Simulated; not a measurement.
# Single-point calculation of GeHSe₂ (part 1 of 2)

GeHSe₂ (slab, 4 atoms in the cell), computed with DFT PBE+D3(BJ), scalar-relativistic, plane waves, PAW, PAW set soft_1, spin-polarised.

Figures and captions count atoms from 1; the log counts them from 0 in places.

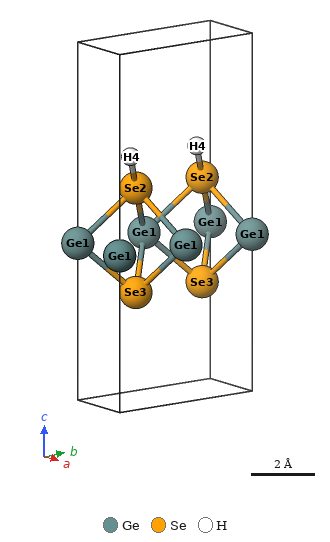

The input geometry (ball-and-stick view of the 1 × 2 repeat of the cell, with the vacuum cut short, seen slightly off an axis; atoms are numbered from 1 in the order of the input). An atom can appear more than once, as a periodic image.

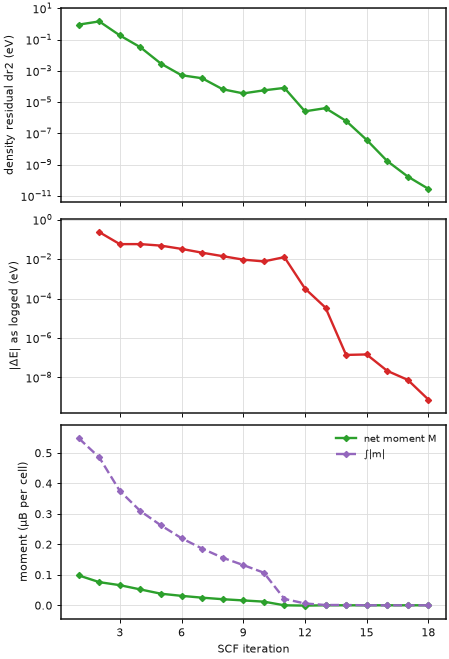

Convergence of the self-consistent field: density residual dr2, size of the energy change and magnetic moment against the SCF iteration. The residual falls almost steadily, with no more than small rises. The net moment stays at 0.0 μB per cell, and ∫|m| falls to zero.

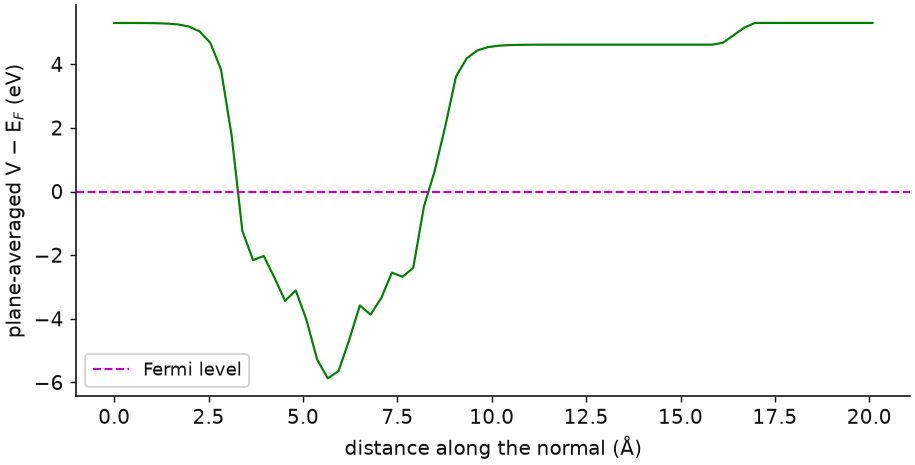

Plane average of the electrostatic potential energy of an electron across the cell, from the Fermi level. The vacuum level lies 4.62 eV above the Fermi level on the upper side and 5.30 eV on the lower.

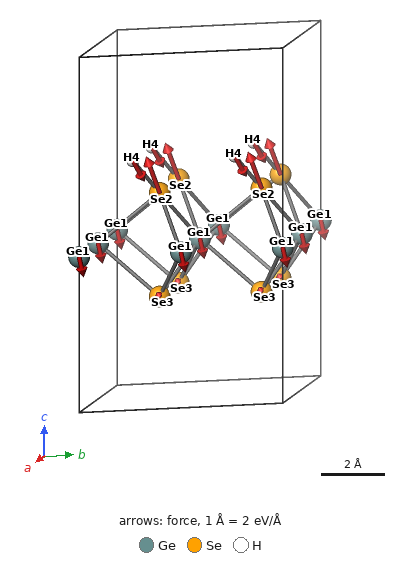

Forces on the atoms as red arrows (ball-and-stick view of the 2 × 2 repeat of the cell, with the vacuum cut short, seen slightly off an axis; atoms are numbered from 1 in the order of the input). The largest act on Se2 (2.87 eV/Å); H4 (1.90 eV/Å); Ge1 (1.45 eV/Å). The geometry is not a stationary point of this energy.

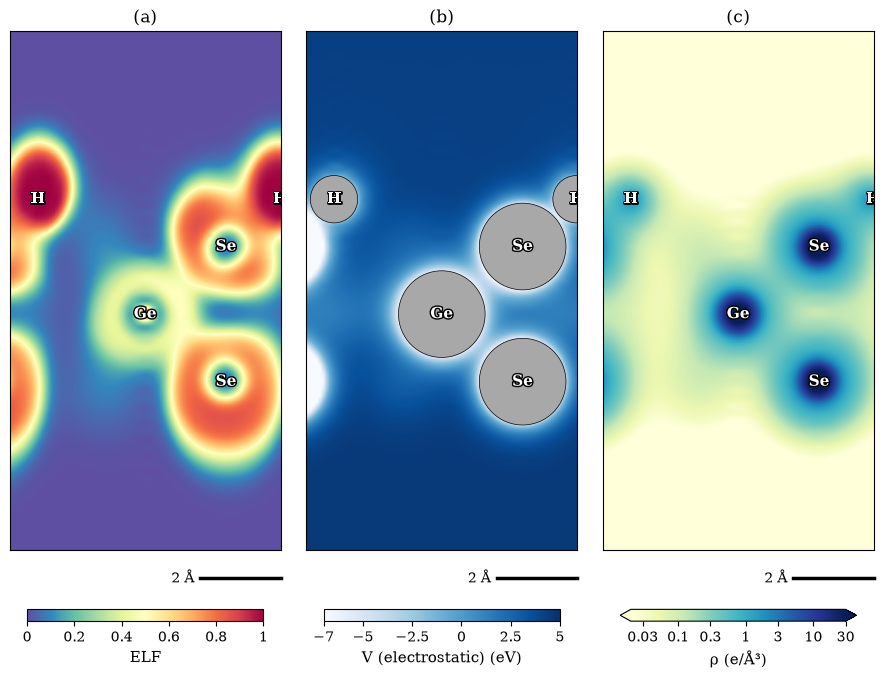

(a) electron localisation function; (b) electrostatic potential energy of an electron; (c) valence charge density (pseudo) on the (110) plane of the calculation cell, a cut from vacuum to vacuum. Grey discs, where drawn, cover atomic cores. Se–H (1.79 Å): ρ is about 0.8 e/Å³ halfway, with its minimum of 0.65 e/Å³ about 1.2 Å from Se; the ELF climbs to about 1 towards the hydrogen, as it does in any bond to H. Ge–Se (2.63 Å): the density is about 0.36 e/Å³ at the midpoint; the ELF peaks at about 0.70 in the valence shell of Se, 0.8 Å from its nucleus, and drops to about 0.45 between the two atoms. The density dies away to nearly zero in the vacuum. The strong features right at Ge lie inside the PAW spheres (semicore, d or f shells) and say nothing about bonding. In a PAW calculation such maps are meaningful between the atoms, not at the nuclei.

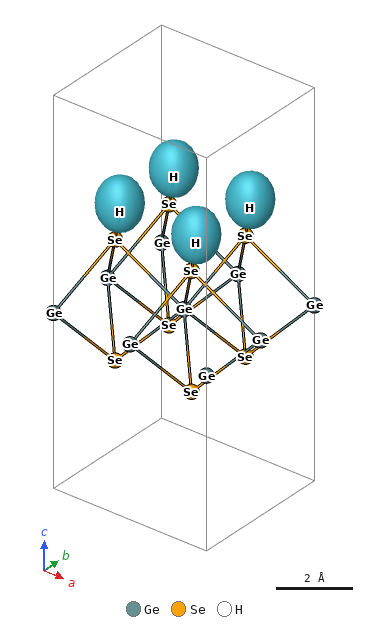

Isosurface of the electron localisation function at 0.9 (cyan), seen slightly off an axis. Only the valence region is drawn (cores and ρ < 0.01 e/Å³ removed). Sticks mark near contacts. Along the contacts the grid gives the following. Se–H (1.79 Å): the ELF climbs to about 1 towards the hydrogen. Ge–Se (2.63 Å): the ELF peaks at about 0.70 in the valence shell of Se, 0.8 Å from its nucleus, and drops to about 0.45 between the two atoms.

The input that produced these results follows, with the program's output.

### Input
```yaml
crystal:
  lattice:
    - [3.4909736799, 0.0, 0.0]
    - [-1.7454868399, 3.0232718907, 0.0]
    - [0.0, 0.0, 20.3695043831]
  atoms:
    - { symbol: Ge, position: [0.0, 0.0, 0.2790815174] }
    - { symbol: Se, position: [0.3333333333, 0.6666666667, 0.3617910502] }
    - { symbol: Se, position: [0.3333333333, 0.6666666667, 0.1963719845] }
    - { symbol: H, position: [0.5555555556, 0.4444444444, 0.4197207857], spin: 1.0 }
basis:
  ecutwfc: 420
kpoints:
  mp_grid: { grid: [9, 9, 1] }
hamiltonian:
  xc: pbe
  pseudopotentials: { kind: paw, paw: { folder: soft_1 } }
  dispersion: d3bj
scf:
  occupations: { method: gaussian, width: 0.1 }
output:
  forces: true
  eigenvalues: true
  populations: true
  write_density: true
  write_potential: true
  elf: true
  volumetric_format: npy
magnetization:
  spin_polarized: true
efield:
  axis: 3
  dipole_correction: true
  ramp_width: 0.04
```

Launched with:
```bash
dft run input.yaml --threads 1 --pin off --max-ram 3072MiB --backend cpu --events-out ev --progress --plain --runs-dir out
```

### What the program printed
```
Engine: dft, aarch64-unknown-linux-gnu
Pseudopotentials: kind: paw
Pseudopotential: Ge, paw, valence charge 14, recommended cutoff 420 eV (normal), [file]
Pseudopotential: Se, paw, valence charge 16, recommended cutoff 420 eV (normal), [file]
Pseudopotential: H, paw, valence charge 1, recommended cutoff 420 eV (normal), [file]
Functional definition: PBE
  parameter kappa = 0.804
  parameter beta = 0.06672455060314922
  exchange = pbe_x(kappa = kappa, mu = beta*pi^2/3)
  correlation = pbe_c(beta = beta)
Crystal: 4 atoms, lattice volume = 214.983 Å³
Basis set: ecut = 420 eV, 4167 PW (Γ), exchange–correlation on 48×48×288 points (8 copies of the dense FFT grid, shifted against one another)
Bands: 29, of which v1, the nominal top of the filled ones, is band 24 counted from 1 (23 counted from 0)
Symmetry: 2 space group operations
k-points: 25 of 81 (time reversal used)
Non-local potential: Ge, projectors of the file, l = 0: 2, l = 1: 2, l = 2: 3, l = 3: 1
Non-local potential: Se, projectors of the file, l = 0: 2, l = 1: 2, l = 2: 3, l = 3: 1
Non-local potential: H, projectors of the file, l = 0: 2, l = 1: 1
PAW form: soft (Blöchl's): semilocal exchange-correlation on the pseudo side does not see the compensation charge
PAW one-centre angular grid: Ge, 590 points (default); XC on 64 Gauss nodes
PAW one-centre angular grid: Se, 590 points (default); XC on 64 Gauss nodes
PAW one-centre angular grid: H, 110 points (default); XC on 64 Gauss nodes
Initial density: superposition of atomic densities (neutral atoms: chi_scale 0, normalization atom)
Starting moments: Σ|m| = 1 μB on 1 of 4 sites
Initial wavefunctions: pseudopotential atomic-orbital guess
Functional: x = pbe(κ = 0.804, μ = 0.2195149727645171), c = pbe(β = 0.06672455060314922)
iter 1 solved again at ethr=1.93e-3 eV; its pass at ethr=3.10e-3 eV (dr2=9.07e-1 eV) is discarded
```

The PBE+D3(BJ) single point behind this (4 atoms in its input) needed 57 s on one thread of Arm Neoverse V2, with a peak memory of 0.54 GiB. The host was shared, and the program was a development build.
